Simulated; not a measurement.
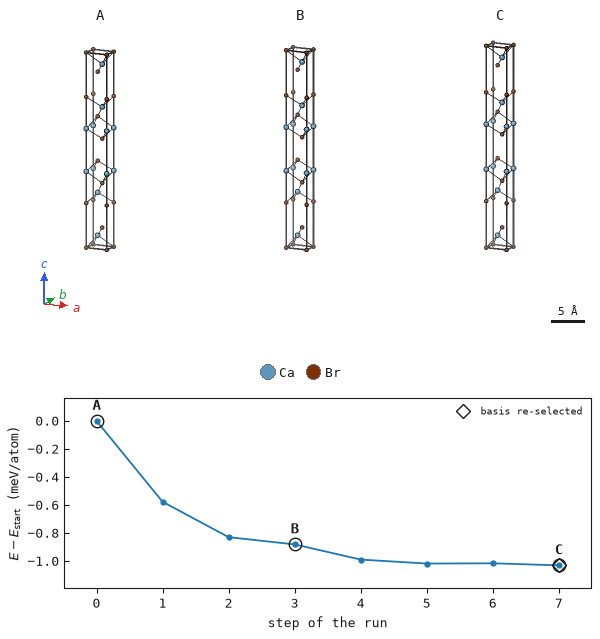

Frames of a relaxation of solid Ca₂Br₃ (built on the tetradymite_166 type), marked on the history of the run. The picture is a ball-and-stick view of the conventional cell (3 times the calculation's cell), seen slightly off an axis. Lengths and directions refer to the drawn axes.

Case: tetradymite type (R-3m, No. 166).

Theory: DFT PBE, scalar-relativistic, plane waves, PAW. Set-up: plane-wave cutoff 420 eV; k-point mesh 12 × 12 × 12; occupations gaussian; smearing width 0.1 eV; no spin polarisation; cell and atoms relaxed; force threshold 0.01 eV/Å; at most 80 steps.

**Describe the path.**

The largest moves relative to the cell, 0.088 Å, are those of Br atoms. Largest moves by element: Br 0.088 Å, Ca 0.055 Å. Cell: a = b 4.413 → 4.368 Å (−1.0 %), c 30.247 → 31.278 Å (+3.4 %). Volume +1.3 %. Among the contacts that change: Br–Ca 3.076 → 3.057 Å, Br–Ca 2.940 → 2.926 Å. The space group stays R-3m (No. 166). The energy falls by 1.0 meV per atom in 6 accepted moves (7 points after the start). The largest force component goes from 0.037 to under 0.0001 eV/Å. The pressure goes from −0.28 to 0.00 GPa. At 1 point the geometry stayed and the basis and grid were re-selected for the new cell (energy shift of less than 0.05 meV per atom at most each time). Energy changes below include the shifts from bases selected anew. From step 0 to 3: Br atoms move most (0.02 Å), volume −1.0 %, energy −0.9 meV per atom. From step 3 to 7: Br atoms move most (0.07 Å), volume +2.3 %, energy −0.1 meV per atom.

Limits of the set-up: an odd number of electrons was run without spin polarisation, which fails if the electron would localise.

Timing: the PBE cell relaxation behind this (5 atoms in its input) took 8.4 min of wall time on one thread of Arm Neoverse V1, with a peak memory of 0.84 GiB. Launch command: `dft run input.yaml --threads 1 --pin off --max-ram 2560MiB --backend cpu --events-out ev --progress --plain --runs-dir out`. The host was shared, and the program was a development build.
